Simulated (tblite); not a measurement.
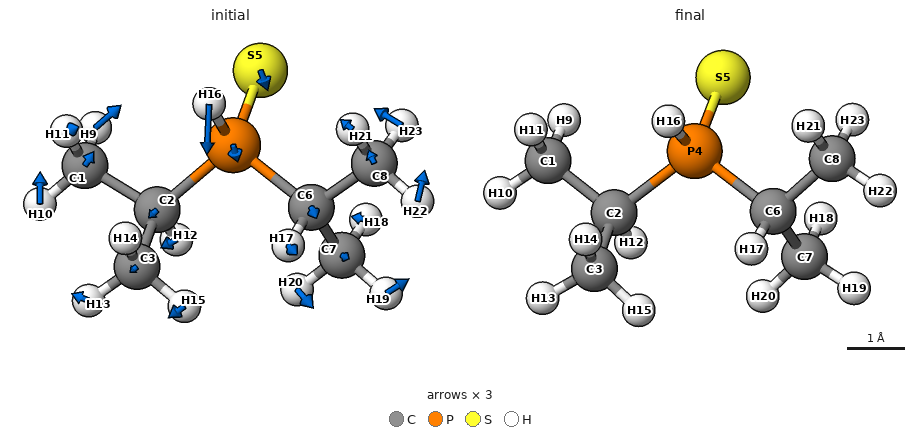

The structure of C6H15PS before (left) and after (right) a relaxation, at one scale. The blue arrows give the displacements, 3 times their true length.

A ball-and-stick model, seen at a tilt.

All numbers below come from GFN2-xTB geometry optimisation, gas phase in tblite. 

Q: Describe what moved and what it gained.

A: The atom that moves furthest after the best rigid fit is H16 (0.31 Å). Largest moves by element: H 0.31 Å, S 0.14 Å, P 0.13 Å, C 0.11 Å. Near-neighbour distances that change, for instance: P4–H16 1.430 → 1.406 Å, P4–S5 1.953 → 1.930 Å, C3–H15 1.110 → 1.088 Å, C1–C2 1.544 → 1.526 Å. Among the angles between lasting bonds that change: S5–P4–H16 106.3° → 115.2°, C2–P4–H16 109.2° → 100.3°, C6–P4–H16 108.4° → 100.3°. The energy falls by 0.254 eV in 60 geometry steps.

Run time: the GFN2-xTB geometry optimisation behind this (23 atoms in its input) took 0.45 s (wall time) on one thread of Arm Neoverse V2, with a peak memory of 0.18 GiB. The host was shared, so the time is rough.
